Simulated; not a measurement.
## Simulated STM of W(100)-c(2x2)-Au, hollow site

Wanted: filled- and empty-state images of W(100)-c(2x2)-Au, hollow site.

Method: plane-wave DFT, PBE, built-in PAW, in the first sound run; inputs show where later runs differ.

## 1. Starting point

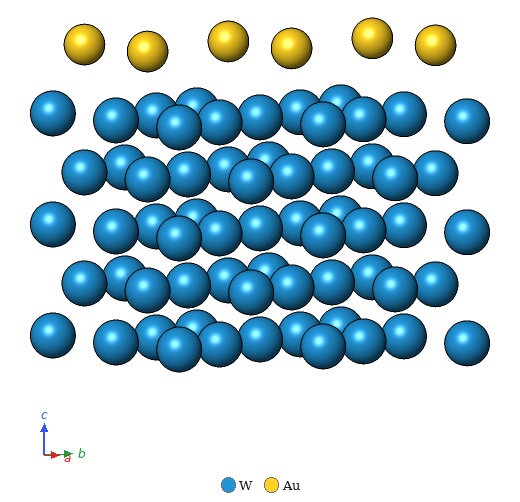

Start, viewed from the side, with the c axis up; tungsten blue, gold yellow. 2×2×1 cells are drawn. Some periodic images of atoms are drawn too.

The cell holds 11 atoms: 10 W and 1 Au. Cell: a = 4.469 Å, b = 4.469 Å, c = 25.380 Å, α = 90.0°, β = 90.0°, γ = 90.0°. Vacuum lies along c.

## 2. Relaxation

The structure is relaxed first, because levels and dipoles at a surface follow the positions of the outer atoms.

input.yaml reads:

```yaml
crystal:
  lattice:
    - [4.4689148571, 0.0, 0.0]
    - [0.0, 4.4689148571, 0.0]
    - [0.0, 0.0, 25.3798096999]
  atoms:
    - { symbol: W, position: [0.0, 0.0, 0.3349118886] }
    - { symbol: W, position: [0.5, 0.5, 0.3349118886] }
    - { symbol: W, position: [0.0, 0.5, 0.3971660985] }
    - { symbol: W, position: [0.5, 0.0, 0.3971660985] }
    - { symbol: W, position: [0.0, 0.0, 0.4594203084] }
    - { symbol: W, position: [0.5, 0.5, 0.4594203084] }
    - { symbol: W, position: [0.0, 0.5, 0.5216745183] }
    - { symbol: W, position: [0.5, 0.0, 0.5216745183] }
    - { symbol: W, position: [0.0, 0.0, 0.5839287282] }
    - { symbol: W, position: [0.5, 0.5, 0.5839287282] }
    - { symbol: Au, position: [0.5, 0.0, 0.6650881114] }
kpoints:
  mp_grid: { grid: [6, 6, 1] }
hamiltonian:
  xc: pbe
scf:
  occupations: { method: fermi_dirac, width: 0.1 }
  convergence: { dr2_threshold: 1.0e-08 }
efield:
  axis: 3
  dipole_correction: true
  ramp_position: 0.97
  ramp_width: 0.06
relax:
  f_tol: 0.015
  max_steps: 90
  constraints: [{ sites: [0, 1, 2, 3] }]
output:
  write_potential: true
  write_density: true
  volumetric_format: npy
```

On the command line:

```bash
$ dft run input.yaml --threads 4 --pin off --max-ram 6144MiB --backend cpu --events-out ev --progress --plain --runs-dir out
```

Numbers of over 12 decimals in the logs are rounded to 6 here.

What it wrote:

```text
Engine: dft, x86_64-unknown-linux-gnu
Pseudopotentials: kind: paw
Pseudopotential: W, paw, valence charge 14, recommended cutoff 420 eV (normal), W.paw
Pseudopotential: Au, paw, valence charge 19, recommended cutoff 420 eV (normal), Au.paw
Functional definition: PBE
  parameter kappa = 0.804
  parameter beta = 0.066725
  exchange = pbe_x(kappa = kappa, mu = beta*pi^2/3)
  correlation = pbe_c(beta = beta)
Crystal: 11 atoms, lattice volume = 506.865 Å³
Basis set: ecut = 420 eV, 9965 PW (Γ), exchange–correlation on 60×60×360 points (8 copies of the dense FFT grid, shifted against one another)
Bands: 96, of which v1, the nominal top of the filled ones, is band 80 counted from 1 (79 counted from 0)
Symmetry: 8 space group operations
Space group: P4mm (ITA 99), of the structure as read, at distance tolerance 8.0e-5 Å
k-points: 10 of 36
Non-local potential: W, projectors of the file, l = 0: 3, l = 1: 2, l = 2: 2, l = 3: 1
Non-local potential: Au, projectors of the file, l = 0: 3, l = 1: 2, l = 2: 2, l = 3: 1
PAW form: soft (Blöchl's): semilocal exchange-correlation on the pseudo side does not see the compensation charge
PAW one-centre angular grid: W, 590 points (default); XC on 64 Gauss nodes
PAW one-centre angular grid: Au, 590 points (default); XC on 64 Gauss nodes
Initial density: superposition of atomic densities (neutral atoms: chi_scale 0, normalization atom), corrected by the library's trained network
Initial wavefunctions: pseudopotential atomic-orbital guess
Functional: x = pbe(κ = 0.804, μ = 0.219515), c = pbe(β = 0.066725)
SCF iter   1: F=—  HF=-116988.084505 eV  |F-HF|=—  |Δ(HF+E_count)|=         —  Δρ=7.21e-3  dr2=3.50e0  ethr=1.77e-3  p=-0.005 e·Å  D=-1.77e-3 V/Å  ΔV_dip=0.04 eV  dr2_dipole=1.32e0  V_vac-E_F(+/−)=4.44/4.39 eV  ⟨swp⟩=10.0  Hψ=4561  notcnv=0
efield: sawtooth ramp at fractional position 0.9700 (set: `efield.ramp_position`, or a place that a band, a saddle search or an elastic batch's reference lends), width 0.0600; the density the first Hamiltonian is built on has a dipole p = -0.005 e·Å; the dipole correction subtracts the counter field D = -1.77e-3 V/Å, which shifts the + side's vacuum level by +0.04 eV against the − side's; the planar-averaged density in the ramp window peaks in size at 2.4e-5 e/Å³
preconditioner: auto → LDOS  [metal: Δε(μ)=0.051 eV  Ē_g=4.514 eV  σ=0.100 eV  W_gap=0.13  n_scr=114 (ndim 8)  ℏωp=13.9 eV  f_vac=0.553  D(μ)=10.56/eV (n_scr^D=58)  β→1.0]
SCF iter   2: F=—  HF=-116988.058293 eV  |F-HF|=—  |Δ(HF+E_count)|=   2.62e-2  Δρ=6.00e-3  dr2=4.94e-1  ethr=1.77e-3  p=-0.028 e·Å  D=-1.01e-2 V/Å  ΔV_dip=0.26 eV  dr2_dipole=1.01e-2  V_vac-E_F(+/−)=4.52/4.26 eV  ⟨swp⟩=3.1  Hψ=1463  notcnv=0
SCF iter   3: F=—  HF=-116988.006889 eV  |F-HF|=—  |Δ(HF+E_count)|=   5.14e-2  Δρ=2.15e-3  dr2=8.90e-2  ethr=3.10e-4  p=-0.028 e·Å  D=-9.91e-3 V/Å  ΔV_dip=0.25 eV  dr2_dipole=1.18e-2  V_vac-E_F(+/−)=4.52/4.27 eV  ⟨swp⟩=2.9  Hψ=1469  notcnv=0
SCF iter   4: F=—  HF=-116988.000057 eV  |F-HF|=—  |Δ(HF+E_count)|=   6.83e-3  Δρ=3.20e-4  dr2=3.05e-3  ethr=5.60e-5  p=-0.029 e·Å  D=-1.05e-2 V/Å  ΔV_dip=0.27 eV  dr2_dipole=7.68e-4  V_vac-E_F(+/−)=4.52/4.25 eV  ⟨swp⟩=2.0  Hψ=1208  notcnv=0
SCF iter   5: F=—  HF=-116987.999924 eV  |F-HF|=—  |Δ(HF+E_count)|=   1.34e-4  Δρ=9.57e-5  dr2=1.07e-4  ethr=1.92e-6  p=-0.031 e·Å  D=-1.09e-2 V/Å  ΔV_dip=0.28 eV  dr2_dipole=5.05e-7  V_vac-E_F(+/−)=4.52/4.24 eV  ⟨swp⟩=2.1  Hψ=1380  notcnv=0
SCF iter   6: F=—  HF=-116987.999946 eV  |F-HF|=—  |Δ(HF+E_count)|=   2.24e-5  Δρ=2.55e-5  dr2=1.07e-5  ethr=6.70e-8  p=-0.031 e·Å  D=-1.10e-2 V/Å  ΔV_dip=0.28 eV  dr2_dipole=1.72e-6  V_vac-E_F(+/−)=4.52/4.24 eV  ⟨swp⟩=2.6  Hψ=1558  notcnv=0
SCF iter   7: F=—  HF=-116987.999571 eV  |F-HF|=—  |Δ(HF+E_count)|=   3.76e-4  Δρ=1.09e-5  dr2=1.84e-6  ethr=6.71e-9  p=-0.031 e·Å  D=-1.11e-2 V/Å  ΔV_dip=0.28 eV  dr2_dipole=1.13e-7  V_vac-E_F(+/−)=4.52/4.24 eV  ⟨swp⟩=2.1  Hψ=1359  notcnv=0
SCF iter   8: F=—  HF=-116987.999571 eV  |F-HF|=—  |Δ(HF+E_count)|=   1.24e-7  Δρ=3.68e-6  dr2=1.44e-7  ethr=1.16e-9  p=-0.031 e·Å  D=-1.11e-2 V/Å  ΔV_dip=0.28 eV  dr2_dipole=1.37e-8  V_vac-E_F(+/−)=4.52/4.23 eV  ⟨swp⟩=2.9  Hψ=1601  notcnv=0
SCF iter   9: F=—  HF=-116987.999571 eV  |F-HF|=—  |Δ(HF+E_count)|=   1.25e-7  Δρ=1.35e-6  dr2=1.64e-8  ethr=9.05e-11  p=-0.031 e·Å  D=-1.11e-2 V/Å  ΔV_dip=0.28 eV  dr2_dipole=3.47e-9  V_vac-E_F(+/−)=4.52/4.23 eV  ⟨swp⟩=3.3  Hψ=1913  notcnv=0
SCF iter  10: F=-116987.999571 eV  HF=-116987.999571 eV  |F-HF|=9.17e-10  |Δ(HF+E_count)|=   5.75e-8  Δρ=4.01e-7  dr2=2.78e-9  ethr=6.29e-12  p=-0.031 e·Å  D=-1.11e-2 V/Å  ΔV_dip=0.28 eV  dr2_dipole=2.37e-11  V_vac-E_F(+/−)=4.52/4.23 eV  ⟨swp⟩=10.9  Hψ=6872  notcnv=0
SCF 1 converged in 10 iterations: F = -116987.999571 eV  dr2 = 2.78e-9
  greatest PAW one-centre occupation: 1.000 electrons in one spin orbital (limit 2), on the Au atom at site 10 (counted from 0), in its partial waves of l = 0
relax step   1: F+E_penalty+E_count = -116987.99957083 eV  Δ(F+E_penalty+E_count) = +0.000e0 eV  max|allowed force component| = 1.376e0 eV/Å  Δτ_max = 0.0000 Å  (10 SCF iters, accepted)
Initial density: handed on by an earlier stage of this run
Initial wavefunctions: those handed on with the density
iter 1 solved again at ethr=2.33e-3 eV; its pass at ethr=3.10e-3 eV (dr2=3.70e0 eV) is discarded
SCF iter   1: F=—  HF=-116988.311124 eV  |F-HF|=—  |Δ(HF+E_count)|=         —  Δρ=1.04e-2  dr2=3.94e0  ethr=2.33e-3  p=-0.031 e·Å  D=-1.11e-2 V/Å  ΔV_dip=0.28 eV  dr2_dipole=9.55e-1  V_vac-E_F(+/−)=4.53/4.25 eV  ⟨swp⟩=1.1  Hψ=3544  notcnv=0
efield: sawtooth ramp at fractional position 0.9700 (set: `efield.ramp_position`, or a place that a band, a saddle search or an elastic batch's reference lends), width 0.0600; the density the first Hamiltonian is built on has a dipole p = -0.031 e·Å; the dipole correction subtracts the counter field D = -1.11e-2 V/Å, which shifts the + side's vacuum level by +0.28 eV against the − side's; the planar-averaged density in the ramp window peaks in size at 3.5e-6 e/Å³
preconditioner: auto → LDOS  [metal: Δε(μ)=0.044 eV  Ē_g=4.543 eV  σ=0.100 eV  W_gap=0.11  n_scr=114 (ndim 8)  ℏωp=13.9 eV  f_vac=0.559  D(μ)=11.27/eV (n_scr^D=72)  β→1.0]
SCF iter   2: F=—  HF=-116988.182653 eV  |F-HF|=—  |Δ(HF+E_count)|=   1.28e-1  Δρ=3.37e-3  dr2=1.79e-1  ethr=2.33e-3  p=-0.052 e·Å  D=-1.87e-2 V/Å  ΔV_dip=0.47 eV  dr2_dipole=2.43e-2  V_vac-E_F(+/−)=4.72/4.24 eV  ⟨swp⟩=2.2  Hψ=1394  notcnv=0
[...]
SCF iter   8: F=—  HF=-116988.268918 eV  |F-HF|=—  |Δ(HF+E_count)|=   2.45e-4  Δρ=6.61e-6  dr2=8.34e-7  ethr=1.28e-9  p=-0.046 e·Å  D=-1.64e-2 V/Å  ΔV_dip=0.42 eV  dr2_dipole=3.77e-9  V_vac-E_F(+/−)=4.68/4.27 eV  ⟨swp⟩=3.4  Hψ=1763  notcnv=0
SCF iter   9: F=—  HF=-116988.268918 eV  |F-HF|=—  |Δ(HF+E_count)|=   2.10e-7  Δρ=1.91e-6  dr2=5.79e-8  ethr=5.24e-10  p=-0.046 e·Å  D=-1.64e-2 V/Å  ΔV_dip=0.42 eV  dr2_dipole=3.34e-9  V_vac-E_F(+/−)=4.68/4.27 eV  ⟨swp⟩=2.2  Hψ=1356  notcnv=0
SCF iter  10: F=-116988.268918 eV  HF=-116988.268918 eV  |F-HF|=2.26e-8  |Δ(HF+E_count)|=   5.66e-8  Δρ=7.05e-7  dr2=3.27e-9  ethr=6.29e-12  p=-0.046 e·Å  D=-1.64e-2 V/Å  ΔV_dip=0.42 eV  dr2_dipole=4.66e-11  V_vac-E_F(+/−)=4.68/4.27 eV  ⟨swp⟩=11.6  Hψ=7250  notcnv=0
SCF 3 converged in 10 iterations: F = -116988.268918 eV  dr2 = 3.27e-9
relax step   3: F+E_penalty+E_count = -116988.26891817 eV  Δ(F+E_penalty+E_count) = -1.136e-1 eV  max|allowed force component| = 1.600e-1 eV/Å  Δτ_max = 0.1622 Å  (10 SCF iters, accepted)
[...]
relax step   4: F+E_penalty+E_count = -116988.27396253 eV  Δ(F+E_penalty+E_count) = -5.044e-3 eV  max|allowed force component| = 6.017e-2 eV/Å  Δτ_max = 0.0465 Å  (9 SCF iters, accepted)
SCF iter   1: F=—  HF=-116988.275382 eV  |F-HF|=—  |Δ(HF+E_count)|=         —  Δρ=5.59e-4  dr2=7.92e-3  ethr=3.50e-5  p=-0.047 e·Å  D=-1.66e-2 V/Å  ΔV_dip=0.42 eV  dr2_dipole=1.65e-3  V_vac-E_F(+/−)=4.68/4.26 eV  ⟨swp⟩=2.0  Hψ=1671  notcnv=0
efield: sawtooth ramp at fractional position 0.9700 (set: `efield.ramp_position`, or a place that a band, a saddle search or an elastic batch's reference lends), width 0.0600; the density the first Hamiltonian is built on has a dipole p = -0.047 e·Å; the dipole correction subtracts the counter field D = -1.66e-2 V/Å, which shifts the + side's vacuum level by +0.42 eV against the − side's; the planar-averaged density in the ramp window peaks in size at 3.2e-6 e/Å³
preconditioner: auto → LDOS  [metal: Δε(μ)=0.033 eV  Ē_g=4.628 eV  σ=0.100 eV  W_gap=0.08  n_scr=114 (ndim 8)  ℏωp=13.9 eV  f_vac=0.562  D(μ)=11.47/eV (n_scr^D=72)  β→1.0]
SCF iter   2: F=—  HF=-116988.275150 eV  |F-HF|=—  |Δ(HF+E_count)|=   2.33e-4  Δρ=2.89e-4  dr2=1.42e-3  ethr=4.98e-6  p=-0.047 e·Å  D=-1.68e-2 V/Å  ΔV_dip=0.43 eV  dr2_dipole=7.81e-5  V_vac-E_F(+/−)=4.69/4.26 eV  ⟨swp⟩=2.0  Hψ=1420  notcnv=0
SCF iter   3: F=—  HF=-116988.275034 eV  |F-HF|=—  |Δ(HF+E_count)|=   1.16e-4  Δρ=1.41e-4  dr2=3.29e-4  ethr=8.93e-7  p=-0.046 e·Å  D=-1.65e-2 V/Å  ΔV_dip=0.42 eV  dr2_dipole=2.37e-6  V_vac-E_F(+/−)=4.68/4.26 eV  ⟨swp⟩=2.7  Hψ=1772  notcnv=0
SCF iter   4: F=—  HF=-116988.275005 eV  |F-HF|=—  |Δ(HF+E_count)|=   2.88e-5  Δρ=2.47e-5  dr2=9.99e-6  ethr=2.07e-7  p=-0.047 e·Å  D=-1.66e-2 V/Å  ΔV_dip=0.42 eV  dr2_dipole=2.12e-7  V_vac-E_F(+/−)=4.68/4.26 eV  ⟨swp⟩=2.0  Hψ=1334  notcnv=0
SCF iter   5: F=—  HF=-116988.274619 eV  |F-HF|=—  |Δ(HF+E_count)|=   3.86e-4  Δρ=1.13e-5  dr2=2.19e-6  ethr=6.28e-9  p=-0.047 e·Å  D=-1.66e-2 V/Å  ΔV_dip=0.42 eV  dr2_dipole=8.46e-9  V_vac-E_F(+/−)=4.68/4.26 eV  ⟨swp⟩=2.1  Hψ=1367  notcnv=0
SCF iter   6: F=—  HF=-116988.274619 eV  |F-HF|=—  |Δ(HF+E_count)|=   1.69e-8  Δρ=2.48e-6  dr2=9.36e-8  ethr=1.38e-9  p=-0.047 e·Å  D=-1.66e-2 V/Å  ΔV_dip=0.42 eV  dr2_dipole=1.57e-10  V_vac-E_F(+/−)=4.68/4.26 eV  ⟨swp⟩=2.1  Hψ=1374  notcnv=0
SCF iter   7: F=-116988.274619 eV  HF=-116988.274619 eV  |F-HF|=1.04e-8  |Δ(HF+E_count)|=   3.12e-8  Δρ=6.87e-7  dr2=4.41e-9  ethr=6.29e-12  p=-0.047 e·Å  D=-1.67e-2 V/Å  ΔV_dip=0.42 eV  dr2_dipole=2.51e-10  V_vac-E_F(+/−)=4.68/4.26 eV  ⟨swp⟩=12.0  Hψ=7767  notcnv=0
SCF 5 converged in 7 iterations: F = -116988.274619 eV  dr2 = 4.41e-9
relax step   5: F+E_penalty+E_count = -116988.27461872 eV  Δ(F+E_penalty+E_count) = -6.562e-4 eV  max|allowed force component| = 1.461e-2 eV/Å  Δτ_max = 0.0091 Å  (7 SCF iters, accepted)
NSCF: frozen V_eff on 10 k-points
the band table was solved once a step of the walk had ended and its energy, with any forces and stress, was formed, with the checks that follow a solve (4372 applications of the Hamiltonian). They found nothing against the state; the energy, forces and stress were not computed again (output.eigenvalues in the input reference)
WARN: The input density's exchange-correlation potential varies sharply where the density is thin. Do not read a vacuum level from v_tot or v_xc, or from such a field of the output density. On a cell that repeats whose density bears no net charge and no dipole along the vacuum's axis use v_es (v_loc + v_h of the components); under efield.dipole_correction with no amplitude use v_es + v_field, which holds any external [...]
SCF converged after 7 iterations
Free energy (F): -116988.274619 eV
Harris-Foulkes:  -116988.274619 eV  (|F-HF|=1.04e-8)
Internal energy: -116987.899060 eV  (E = F + TS)
E sigma→0 (E₀):  -116988.086839 eV
Entropy (-TS):   -0.375559 eV (-34.142 meV/atom)
Fermi energy:    4.909909 eV
Dipole field:    D = -0.016669 V/Å  (p = -0.046692 e·Å, saw-weighted, corrected)
Work function:   Φ+ = 4.6833 eV   Φ− = 4.2602 eV
Levels:          The Fermi level and band energies are counted from a zero that moves with the ramp; work functions are not
--- Per-component energies (eV) ---
  E_band       = -3761.447027
  E_kinetic    = 5084.277186
  E_local      = -206454.947595  (includes V_loc(G=0)·N_el)
  E_nonlocal   = 87.017603
  E_hartree    = 100890.154863
  E_xc         = -2883.481929
  E_vxc        = -2644.558366  (∫ρ·V_xc dr)
  E_paw        = -95332.181371  (= ΣΔE_a)
  E_vpaw       = -1612.375390  (= ΣTr[D̂ρ^β])
  E_aug_tail   = 0.000839  (compensation charges beyond the density's cutoff)
  E_efield     = 0.000389  (sawtooth field / dipole correction)
  E_vefield    = -1.174176  (∫n·V_field dr)
  E_ewald      = 81621.260953
  E_smearing   = -0.375559  (= −TS)
  E_closure    = 0.000000  (closes the sum)
  Σ components = -116988.274619   (vs F -116988.274619, Δ=0.00e0)
--- Forces (eV/Å), atoms counted from 1 ---
  atom   1  W      0.00000000     0.00000000     1.33010829
  atom   2  W      0.00000000     0.00000000     1.33010829
  atom   3  W      0.00000000     0.00000000    -1.28437168
  atom   4  W      0.00000000     0.00000000    -1.35870002
  atom   5  W      0.00000000     0.00000000    -0.01461343
  atom   6  W      0.00000000     0.00000000    -0.01461343
  atom   7  W     -0.00000000     0.00000000     0.00921682
  atom   8  W      0.00000000     0.00000000     0.00392483
  atom   9  W      0.00000000     0.00000000     0.00038480
  atom  10  W      0.00000000     0.00000000     0.00038480
  atom  11  Au     0.00000000     0.00000000    -0.00181075
  max |Σ_I F_I| component: 1.85e-5 eV/Å
--- Band table (eV; the first three rows and the last of 10) ---
  k-point 0: bands = [... 76 lower, 4.6141, 4.7398, 4.9799, 4.9799, 5.0956, 6.4823, 6.4950, 6.4950, ... 12 higher]
  k-point 1: bands = [... 76 lower, 4.4699, 4.6658, 4.8545, 5.5369, 5.6897, 5.7062, 5.8111, 5.9364, ... 12 higher]
  k-point 2: bands = [... 76 lower, 4.4929, 4.6718, 4.6773, 4.8887, 4.9281, 5.1955, 5.2172, 5.5597, ... 12 higher]
  k-point 9: bands = [... 76 lower, 4.7369, 4.7534, 4.9368, 4.9368, 5.1245, 5.7463, 5.7463, 5.8106, ... 12 higher]
--- Relaxed structure (5 steps of the walk, 5 accepted, 0 SCFs on fresh bases) ---
  F+E_penalty+E_count = -116988.27461872 eV   max|allowed force component| = 1.461e-2 eV/Å
  atoms:
    - { symbol: W, position: [0.0, 0.0, 0.334912] }
    - { symbol: W, position: [0.5, 0.5, 0.334912] }
    - { symbol: W, position: [0.0, 0.5, 0.3971660985] }
    - { symbol: W, position: [0.5, 0.0, 0.3971660985] }
    - { symbol: W, position: [0, 0.0, 0.459711] }
    - { symbol: W, position: [0.5, 0.5, 0.459711] }
    - { symbol: W, position: [0, 0.5, 0.524244] }
    - { symbol: W, position: [0.5, 0.0, 0.522243] }
    - { symbol: W, position: [0, 0.0, 0.582303] }
    - { symbol: W, position: [0.5, 0.5, 0.582303] }
    - { symbol: Au, position: [0.5, 0.0, 0.652492] }
```

Run time: 42 s. Hardware: 4 threads of Intel Xeon Platinum 8488C (Sapphire Rapids), shared host; peak memory 1.4 GiB; 2.7 min of CPU time.

Relaxation path:

```
step  energy less that of the first step (eV)  largest force component (eV/Å)
   1                                   0.0000                          1.3760
   2                                  -0.1557                          1.3794
   3                                  -0.2693                          0.1600
   4                                  -0.2744                          0.0602
   5                                  -0.2750                          0.0146
```

Forces are held to the 8 operations that the run works with; a distortion that breaks them can't arise in this run.

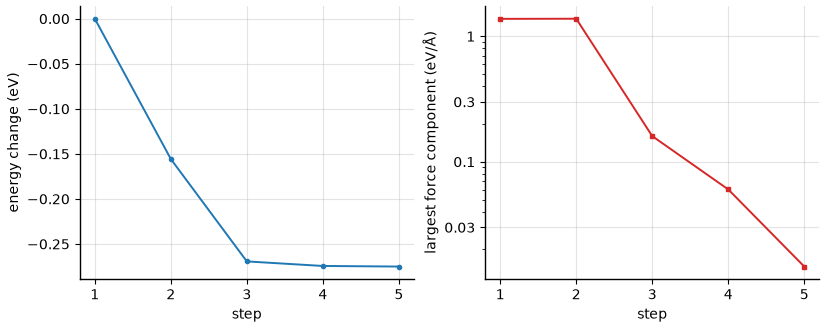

Energy and largest force along the relaxation.

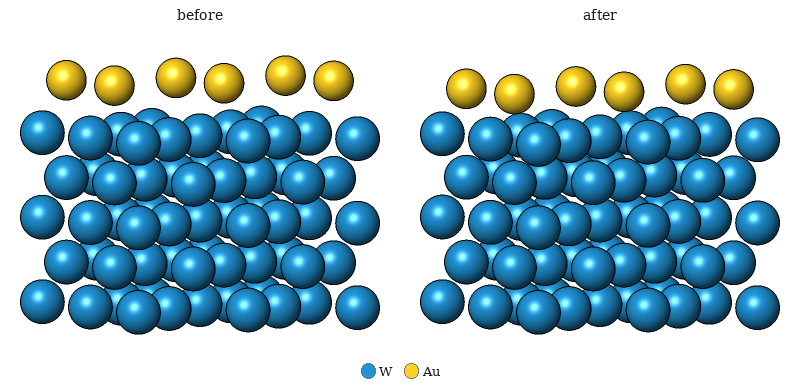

Before and after, at one scale.

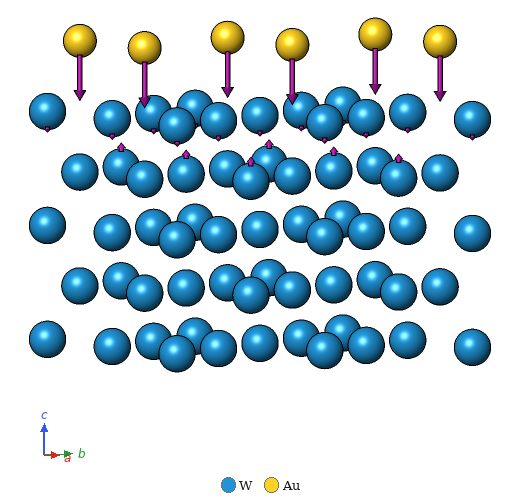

Displacements in the relaxation, exaggerated; the longest in the cell stands for 0.32 Å. 2×2×1 cells are drawn. Some periodic images of atoms are drawn too.

The atoms that moved most (Å):

```
atom     dx     dy      dz  length
Au11  0.000  0.000  -0.320   0.320
  W7  0.000  0.000   0.065   0.065
  W9  0.000  0.000  -0.041   0.041
 W10  0.000  0.000  -0.041   0.041
  W8  0.000  0.000   0.014   0.014
  W5  0.000  0.000   0.007   0.007
  W6  0.000  0.000   0.007   0.007
```

This step gave:

```yaml
energy_at_zero_smearing: -116988.0868 eV
work_function_upper_face: 4.683 eV
work_function_lower_face: 4.260 eV
dipole_along_the_normal: -0.04669 e·Å
step_between_the_vacuum_levels: 0.4231 eV
```

The relaxation took 5 steps and lowered the energy by 0.28 eV; the largest force on the free atoms ends at 0.015 eV/Å.

The work function of the upper face is 4.68 eV.

(Continued in part 2 of 3.)

[Logs are printed without paths, hosts, clocks, repeated set-up lines and the standing remarks that a program may print on its own settings, such as how far it seeks lower states.]

[Hosts, paths, dates, database ids (printed as entryN), source tags and the programs' standing remarks are cut or masked in the printed files.]
